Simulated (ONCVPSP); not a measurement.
# Si: generating and testing an ONCV potential

Task: generate the file, and judge it by its errors in other configurations, its logarithmic derivatives, its ghosts and its cutoff.

Program: ONCVPSP 4.0.1. Reference atom: BLYP, scalar-relativistic, spherical and spin-unpolarised. All values are calculated.

## Step 1: The design

Typed settings, in words:

| Quantity | Value |
| --- | --- |
| element | silicon (Si, Z = 14) |
| type | optimised norm-conserving Vanderbilt (ONCV) |
| frozen core | [He] |
| valence charge | 12 |
| reference configuration | 2s2 2p6 3s2 3p1 (charge +1) |
| partial waves | 2s+3s: rc 0.80 bohr, ncon 3, nbas 6, qcut 16.3 1/bohr, 2 projectors; 2p+3p: rc 1.10 bohr, ncon 4, nbas 8, qcut 14 1/bohr, 2 projectors; d scattering state at 0.02 Ha: rc 1.10 bohr, ncon 4, nbas 8, qcut 9.2 1/bohr, 3 projectors, debl 1.4 Ha |
| local potential | polynomial inside 0.70 bohr (lpopt 2, dvloc0 4 Ha) |
| core correction | Teter function, fcfact 3.5, rcfact 1.15 |

## Step 2: Generating the potential

Si.dat reads:

```
# ATOM AND REFERENCE CONFIGURATION
# atsym  z   nc   nv     iexc    psfile
  Si 14.00    1    4  -106131      upf
#
#   n    l    f
    1    0    2.00
    2    0    2.00
    2    1    6.00
    3    0    2.00
    3    1    1.00
#
# PSEUDOPOTENTIAL AND OPTIMIZATION
# lmax
    2
#
#   l,   rc,      ep,       ncon, nbas, qcut
    0    0.80    0.00    3    6   16.30
    1    1.10    0.00    4    8   14.00
    2    1.10    0.02    4    8    9.20
#
# LOCAL POTENTIAL
# lloc, lpopt,  rc(5),   dvloc0
    4    2    0.70    4.00
#
# VANDERBILT-KLEINMAN-BYLANDER PROJECTORs
# l, nproj, debl
    0    2    0.90
    1    2    2.40
    2    3    1.40
#
# MODEL CORE CHARGE
# icmod, fcfact, rcfact
    3    3.50    1.15
#
# LOG DERIVATIVE ANALYSIS
# epsh1, epsh2, depsh
   -7.00    5.00    0.04
#
# OUTPUT GRID
# rlmax, drl
    6.00    0.01
#
# TEST CONFIGURATIONS
# ncnf
    4
# nvcnf
#   n    l    f
    4
    2    0    2.00
    2    1    6.00
    3    0    2.00
    3    1    2.00
#
    4
    2    0    2.00
    2    1    6.00
    3    0    2.00
    3    1    0.00
#
    4
    2    0    2.00
    2    1    6.00
    3    0    1.00
    3    1    0.00
#
    4
    2    0    2.00
    2    1    6.00
    3    0    1.00
    3    1    2.00
#
```

Command:

```bash
oncvpsp.x < Si.dat > Si.out
```

The output, Si.out (without the consistency checks and plot data):

```text
ONCVPSP  (Optimized Norm-Conservinng Vanderbilt PSeudopotential)
scalar-relativistic version 4.0.1

#   n    l    f        energy (Ha)
    1    0    2.00    -6.6034527E+01
    2    0    2.00    -5.4681455E+00
    2    1    6.00    -3.8614242E+00
    3    0    2.00    -6.9481787E-01
    3    1    1.00    -4.2325155E-01

Reference configufation results
  iterations    30
  all-electron total energy (Ha)   -2.89720656D+02

Begin loop to  construct optimized pseudo wave functions
and semi-local pseudopoentials for all angular momenta

Calculating optimized projector #   1

 for l=   0

    Fraction of norm inside rc  0.841349
    Optimizing pswf for qcut=  16.28 a_B^-1,  ecut= 132.60 Ha
    Residual kinetic energy error=  1.00D-06 Ha

    Energy error per electron        Cutoff
         Ha          eV             Ha
         0.01000     0.27211       58.91
         0.00100     0.02721       83.64
         0.00010     0.00272      102.09
         0.00001     0.00027      116.74

Calculating optimized projector #   2

 for l=   0

    Fraction of norm inside rc  0.040340
    Optimizing pswf for qcut=  16.28 a_B^-1,  ecut= 132.60 Ha
    Residual kinetic energy error=  1.36D-07 Ha

    Energy error per electron        Cutoff
         Ha          eV             Ha
         0.01000     0.27211       19.24
         0.00100     0.02721       67.08
         0.00010     0.00272       90.62
         0.00001     0.00027      107.67

Calculating optimized projector #   1

 for l=   1

    Fraction of norm inside rc  0.958686
    Optimizing pswf for qcut=  13.99 a_B^-1,  ecut=  97.84 Ha
    Residual kinetic energy error=  7.20D-07 Ha

    Energy error per electron        Cutoff
         Ha          eV             Ha
         0.01000     0.27211       61.61
         0.00100     0.02721       73.02
         0.00010     0.00272       82.35
         0.00001     0.00027       89.69

Calculating optimized projector #   2

 for l=   1

    Fraction of norm inside rc  0.048519
    Optimizing pswf for qcut=  13.99 a_B^-1,  ecut=  97.84 Ha
    Residual kinetic energy error=  8.79D-07 Ha

    Energy error per electron        Cutoff
         Ha          eV             Ha
         0.01000     0.27211       50.87
         0.00100     0.02721       66.91
         0.00010     0.00272       79.33
         0.00001     0.00027       88.84

   Wellstate for l =  2  n =  3
     eigenvalue =   0.0200
     asymptotic potential =   0.5200
     half-point radius =  3.9518

   Wellstate for l =  2  n =  4
     eigenvalue =   1.4200
     asymptotic potential =   1.9200
     half-point radius =  2.9481

   Wellstate for l =  2  n =  5
     eigenvalue =   2.8200
     asymptotic potential =   3.3200
     half-point radius =  3.1440

Calculating optimized projector #   1

 for l=   2

    Fraction of norm inside rc  0.036930
    Optimizing pswf for qcut=   9.20 a_B^-1,  ecut=  42.31 Ha
    Residual kinetic energy error=  3.41D-05 Ha

    Energy error per electron        Cutoff
         Ha          eV             Ha
         0.01000     0.27211       12.98
         0.00100     0.02721       25.73
         0.00010     0.00272       36.97
         0.00001     0.00027       86.33

Calculating optimized projector #   2

 for l=   2

    Fraction of norm inside rc  0.098823
    Optimizing pswf for qcut=   9.20 a_B^-1,  ecut=  42.31 Ha
    Residual kinetic energy error=  1.87D-04 Ha

    Energy error per electron        Cutoff
         Ha          eV             Ha
         0.01000     0.27211       22.48
         0.00100     0.02721       34.87
         0.00010     0.00272       45.13
         0.00001     0.00027      105.63

Calculating optimized projector #   3

 for l=   2

    Fraction of norm inside rc  0.088941
    Optimizing pswf for qcut=   9.20 a_B^-1,  ecut=  42.31 Ha
    Residual kinetic energy error=  4.32D-04 Ha

    Energy error per electron        Cutoff
         Ha          eV             Ha
         0.01000     0.27211       26.09
         0.00100     0.02721       38.40
         0.00010     0.00272       48.75
         0.00001     0.00027      110.04

Construct Vanderbilt / Kleinmman-Bylander projectors

B matrix Hermiticity error, ll=   0
   1   2    5.7307E-04

  Orthonormal projector coefficients  9.0877E+00 -3.8940E+00

B matrix Hermiticity error, ll=   1
   1   2    2.8160E-04

  Orthonormal projector coefficients -1.7259E+01 -4.5969E+00

B matrix Hermiticity error, ll=   2
   1   2    1.8559E-05
   1   3   -4.1507E-05
   2   3    4.0312E-05

  Orthonormal projector coefficients -1.5923E+02 -5.8219E+00 -1.3318E+00

Model core correction analysis
  based on d2Exc/dn_idn_j

d2excae - all-electron derivatives

   -8.166905D-02   -7.367839D-02   -5.985351D-03   -3.421621D-03
   -7.367929D-02   -7.963021D-02   -6.167031D-03   -4.338343D-03
   -5.984871D-03   -6.166521D-03   -3.989487D-02   -3.460853D-02
   -3.421485D-03   -4.338190D-03   -3.460751D-02   -3.385626D-02

d2excps - pseudofunction derivatives with no core correction

   -8.226091D-02   -7.631402D-02   -6.546841D-03   -4.041508D-03
   -7.631505D-02   -7.787924D-02   -6.062789D-03   -4.153967D-03
   -6.546547D-03   -6.062259D-03   -3.995582D-02   -3.463877D-02
   -4.041503D-03   -4.153832D-03   -3.463775D-02   -3.384899D-02

rms 2nd derivative error    1.084109E-03

rmatch, rhocmatch    0.2003   87.8698

Teter function model core charge with specified parameters

d2excps - pseudofunction derivatives with core correction

   -7.775626D-02   -7.632178D-02   -6.084497D-03   -4.024019D-03
   -7.632158D-02   -7.858833D-02   -6.048710D-03   -4.195560D-03
   -6.084052D-03   -6.048196D-03   -3.990864D-02   -3.463606D-02
   -4.023931D-03   -4.195428D-03   -3.463504D-02   -3.385129D-02

rms 2nd derivative error    1.395990E-03

Pseudoatom total energy  -98.636470

Diagnostic tests using Vanderbilt-Kleinman-Bylander pseudopotentials
  1 or more projectors used as specified by nproj input data

   l    rcore       rmatch      e in        delta e   norm test  slope test

   0   0.8025270   0.8268935  -5.4681455  -0.0000086   1.0001891   1.0002093
   0   0.8025270   0.8268935  -0.6948179   0.0000229   1.0001124   1.0000931

   1   1.1019266   1.1353834  -3.8614242  -0.0000035   1.0001743   1.0001756
   1   1.1019266   1.1353834  -0.4232516   0.0000118   1.0000530   1.0000460

   2   1.1019266   1.1353834   0.0200000   0.0000258   1.0000884   1.0000884
   2   1.1019266   1.1353834   1.4200000   0.0000347   1.0001333   1.0001333
   2   1.1019266   1.1353834   2.8200000   0.0000149   1.0001974   1.0001974

 Testing for bound ghosts
   n   l    E NL Schr. Eq   E Basis Diag.   E Cutoff

   1   0       -5.468154       -5.467849    197.15
   2   0       -0.694795       -0.077192    197.15

   2   1       -3.861428       -3.861402    250.36
   3   1       -0.423240       -0.213967    250.36

   3   2       -0.132616        0.273325    362.64

 Testing for highly-localized positive-energy ghosts
       l    <radius>/rc     E Basis Diag.   E Cutoff

       2        0.402466        4.609988    362.64  WARNING - GHOST(+)

Test configuration 0

   n   l     f        eae           eps        diff
   1   0  2.0000  -66.03452729
   2   0  2.0000   -5.46814547   -5.46815402   -8.55D-06
   2   1  6.0000   -3.86142419   -3.86142766   -3.47D-06
   3   0  2.0000   -0.69481787   -0.69479497    2.29D-05
   3   1  1.0000   -0.42325155   -0.42323976    1.18D-05

    Total energies and differences
      AE_ref= -2.89720656D+02  AE_tst= -2.89720656D+02  dif=  0.00D+00
      PS_ref= -9.86364699D+01  PS_tst= -9.86364699D+01  dif=  3.84D-13
      PSP excitation error= -3.84D-13

Test configuration 1

   n   l     f        eae           eps        diff
   1   0  2.0000  -65.67843781
   2   0  2.0000   -5.11910267   -5.11935677   -2.54D-04
   2   1  6.0000   -3.51178389   -3.51280610   -1.02D-03
   3   0  2.0000   -0.39263041   -0.39259982    3.06D-05
   3   1  2.0000   -0.14434557   -0.14435371   -8.14D-06

    Total energies and differences
      AE_ref= -2.89720656D+02  AE_tst= -2.89999549D+02  dif= -2.79D-01
      PS_ref= -9.86364699D+01  PS_tst= -9.89153802D+01  dif= -2.79D-01
      PSP excitation error=  1.75D-05

Test configuration 2

   n   l     f        eae           eps        diff
   1   0  2.0000  -66.48475730
   2   0  2.0000   -5.90259003   -5.90224432    3.46D-04
   2   1  6.0000   -4.29706384   -4.29507555    1.99D-03
   3   0  2.0000   -1.04662472   -1.04657312    5.16D-05

    Total energies and differences
      AE_ref= -2.89720656D+02  AE_tst= -2.89136741D+02  dif=  5.84D-01
      PS_ref= -9.86364699D+01  PS_tst= -9.80525863D+01  dif=  5.84D-01
      PSP excitation error=  3.16D-05

Test configuration 3

   n   l     f        eae           eps        diff
   1   0  2.0000  -67.06512226
   2   0  2.0000   -6.45716153   -6.45849610   -1.33D-03
   2   1  6.0000   -4.85272302   -4.85027832    2.44D-03
   3   0  1.0000   -1.45638992   -1.45648018   -9.03D-05

    Total energies and differences
      AE_ref= -2.89720656D+02  AE_tst= -2.87887135D+02  dif=  1.83D+00
      PS_ref= -9.86364699D+01  PS_tst= -9.68029314D+01  dif=  1.83D+00
      PSP excitation error= -1.74D-05

Test configuration 4

   n   l     f        eae           eps        diff
   1   0  2.0000  -66.09330321
   2   0  2.0000   -5.52562589   -5.52714073   -1.51D-03
   2   1  6.0000   -3.91838874   -3.92011225   -1.72D-03
   3   0  1.0000   -0.72230103   -0.72233331   -3.23D-05
   3   1  2.0000   -0.44600516   -0.44604414   -3.90D-05

    Total energies and differences
      AE_ref= -2.89720656D+02  AE_tst= -2.89446685D+02  dif=  2.74D-01
      PS_ref= -9.86364699D+01  PS_tst= -9.83625021D+01  dif=  2.74D-01
      PSP excitation error=  4.00D-06
```

It took 5.1 s on 1 thread, shared host.

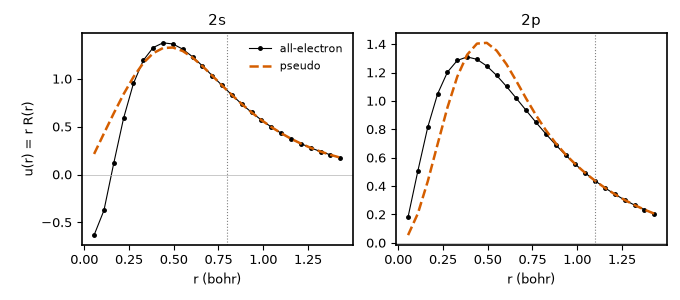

All-electron and pseudo partial waves (2s, 2p), with the matching radii dotted. The curves join 26 sampled radii.

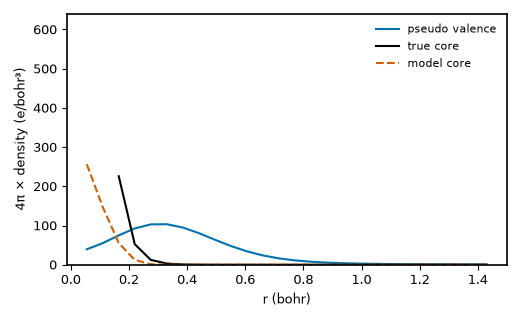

Valence density, true core and model core. The true core is left out near the nucleus, where the program caps it.

## Step 3: The configuration tests of the same run

Excitation and ionisation energies from 2s2 2p6 3s2 3p1, with the error of the potential.

| valence configuration | charge | ΔE all-electron (eV) | error AE − PS (meV) |
| --- | --- | --- | --- |
| 2s2 2p6 3s2 3p2 | 0 | -7.589 | +0.5 |
| 2s2 2p6 3s2 3p0 | +2 | 15.889 | +0.9 |
| 2s2 2p6 3s1 3p0 | +3 | 49.893 | -0.5 |
| 2s2 2p6 3s1 3p2 | +1 | 7.455 | +0.1 |

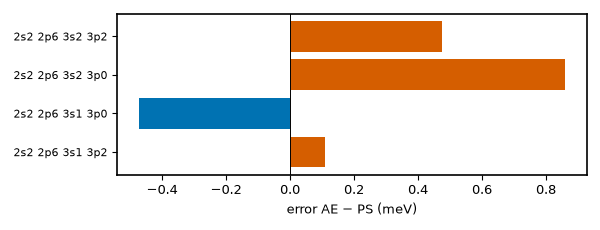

Error of the potential in each test configuration.

## Step 4: Scattering by logarithmic derivatives

Taken from the files of the generation run. The phase is arctan(r·R′/R) of the radial function R, unwrapped, with energies in Ha. A pole is an energy at which the radial function vanishes at the test radius. The pseudo phase is shifted by a multiple of π to meet the all-electron one at the reference energy. Levels narrower than the energy grid can be missing from the poles. The last column is the largest difference on the grid between −0.5 and +0.5 Ha.

| channel | radius (bohr) | reference (Ha) | poles AE | poles PS | window around the reference with phases within 0.05 rad (Ha) | largest difference near zero (rad) |
| --- | --- | --- | --- | --- | --- | --- |
| s | 0.81 | -0.69 | -2.73 | -2.73 | the whole range | 0.000 |
| p | 1.12 | -0.42 | -3.40 | -3.40 | the whole range | 0.000 |
| d | 1.12 | 0.02 | none | none | the whole range | 0.000 |

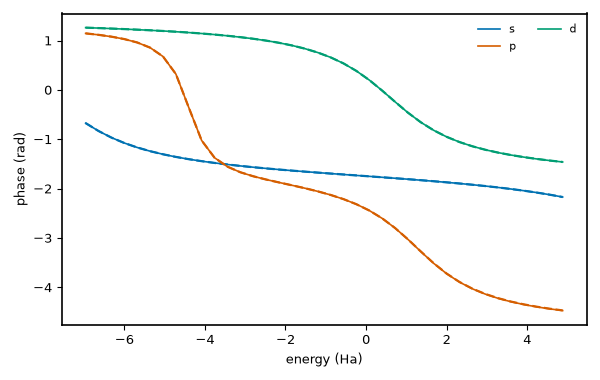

All-electron (solid) and pseudo (dashed) phases against energy.

## Step 5: Plane-wave cutoff and ghosts

Read off the output, the cutoffs (Ha) at which the residual kinetic energy of the hardest occupied pseudo-wave falls to 1 and 0.1 mHa per electron: 84 Ha and 102 Ha.

The program's own ghost test: no bound ghost flagged; GHOST(+) flagged for d at 125.4 eV.

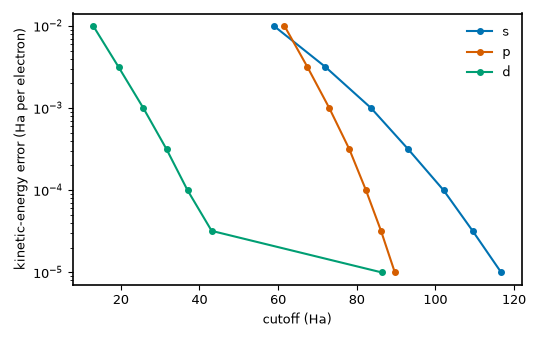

Convergence profile of the first projector's wave in each channel.

## Step 6: Results

| quantity | value |
| --- | --- |
| cutoffs for 1 and 0.1 mHa per electron, occupied waves | 84 Ha and 102 Ha |
| bound ghosts | none found |
| GHOST(+) flags | d at 125 eV |
| largest test error (AE − PS) | +0.9 meV, for 2s2 2p6 3s2 3p0 |
| largest phase difference near zero energy, channels read | 0.000 rad |
| rms error of d²Exc/dn², without and with the model core | 1.08 and 1.40 mHa |

By total energies transferability is very good: the largest error is 0.9 meV on 15.9 eV, for 2s2 2p6 3s2 3p0. It counts as very hard, with 84 Ha needed at the looser tolerance. No bound ghost shows below the valence levels. Near zero energy the phases of the channels with partial waves agree within 0.001 rad. The program also flags highly localised states, GHOST(+) (d). All of this concerns the isolated atom, not yet a solid.
